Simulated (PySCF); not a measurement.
**Atomic calculation, with input and output: Pb⁷⁸⁺**

- system: Pb⁷⁸⁺, configuration 1s2 2s2, multiplicity 1.
- method: unrestricted PBE0, even-tempered 17s8p5d5f4g, non-relativistic, point nucleus (PySCF)

The input:
```python
from pyscf import gto, scf, dft, mp, cc
mol = gto.M(atom="Pb 0 0 0", charge=78, spin=0, symmetry="D2h",
            basis=gto.etbs([(0, 17, 63, 2.2), (1, 8, 96, 2.4), (2, 5, 290, 2.4), (3, 5, 430, 2.4), (4, 4, 650, 2.4)]))
mf = dft.UKS(mol, xc="PBE0")
mf.irrep_nelec = {'Ag': (2, 2)}
mf.kernel()
```

The script is an equivalent of what the driver set up; the driver started from orbitals of its own, so the log can be shorter than this script's would be, and it computed the properties (radii, ⟨L²⟩, response) afterwards. It held the occupations shell by shell, which the script's counts by irreducible representation don't always enforce.

The program's output (extracts):
```
damping factor = 0
level_shift factor = 0
DIIS = <class 'pyscf.scf.diis.CDIIS'>
diis_start_cycle = 1
diis_space = 10
diis_damp = 0
SCF conv_tol = 1e-09
SCF conv_tol_grad = None
number electrons alpha = 2  beta = 2
XC functionals = PBE0
    C. Adamo and V. Barone.,  J. Chem. Phys. 110, 6158 (1999)
    M. Ernzerhof and G. E. Scuseria.,  J. Chem. Phys. 110, 5029 (1999)
cycle= 1 E= -8276.64716195009  delta_E= -0.00151  |g|= 0.00491  |ddm|= 0.00524
cycle= 2 E= -8276.64716195334  delta_E= -3.26e-09  |g|= 1.35e-05  |ddm|= 6.66e-06
cycle= 3 E= -8276.64716195333  delta_E= 1.09e-11  |g|= 6.26e-08  |ddm|= 2.6e-08
converged SCF energy = -8276.64716195333  <S^2> = -2.6645353e-15  2S+1 = 1
```

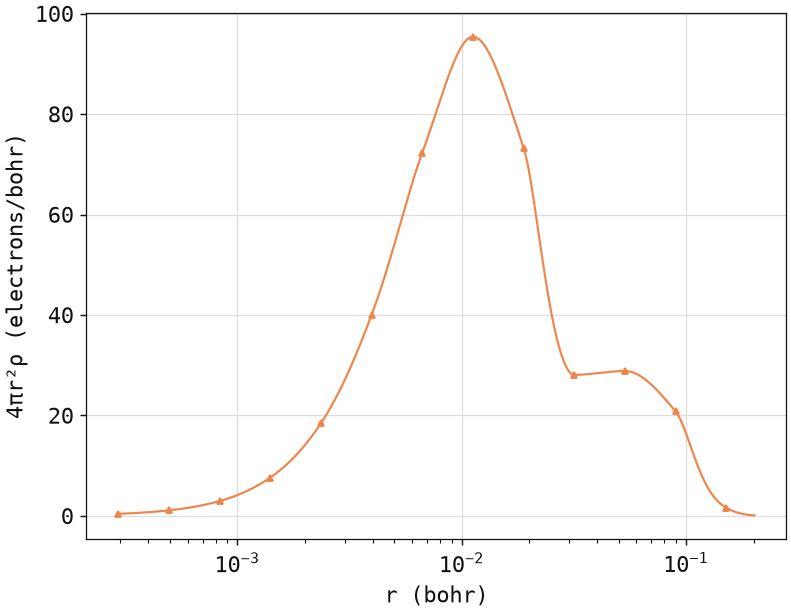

**Figure 1.** Spherically averaged radial density 4πr²ρ of the mean field; markers are the stored points, which are sparse, and the line is a monotone interpolation between them. The largest stored value is 95.4 electrons/bohr at r = 0.011 bohr. Root-mean-square radii of the shells: 1s 0.0213, 2s 0.0805 bohr.

Key numbers:

```tsv
quantity	value
outcome	converged
total energy	−8276.6472 hartree
kinetic energy	8276.5605 hartree
static polarisability	0.000482 bohr³
C₆ of the like pair	1.60×10⁻⁶ hartree bohr⁶
SCF iterations	3
hardware	1 CPU thread, shared host
CPU time	12 s (integrals apart)
```

Notes:

Relativity is left out, which matters for an atom this heavy.
